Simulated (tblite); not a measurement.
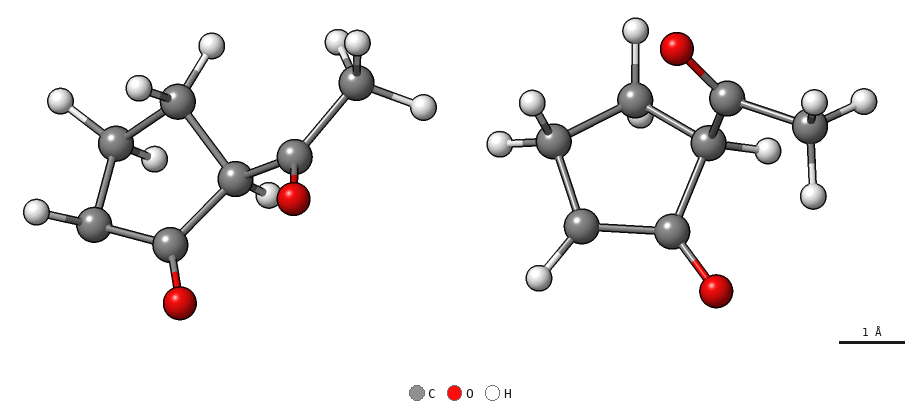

Two geometries of C7H9O2 (multiplicity 2), drawn at one scale. One is the start of a relaxation, the other its converged end. The picture is a ball-and-stick view, seen at a tilt.

Computed with GFN2-xTB geometry optimisation, gas phase in tblite 0.8.0. 

> Which geometry has the lower energy?

The right one is the relaxed one. The energy falls by 1.677 eV in 145 geometry steps. The atom that moves furthest after the best rigid fit is an O atom (2.71 Å). By element the largest moves are O 2.71 Å, H 2.01 Å, C 1.02 Å. Among the contacts that change: C–C 1.495 → 1.414 Å, C–C 1.486 → 1.545 Å, C–C 1.474 → 1.520 Å, C–H 1.121 → 1.076 Å. Among the angles between lasting bonds that change: C–C–H 108.6° → 124.4°, C–C–H 110.0° → 123.4°, C–C–C 114.0° → 103.8°. Groups turn about C–C by about 105°, C–C by about 55°. Cost: 1.6 s on 1 thread of Arm Neoverse N1, on a shared host.
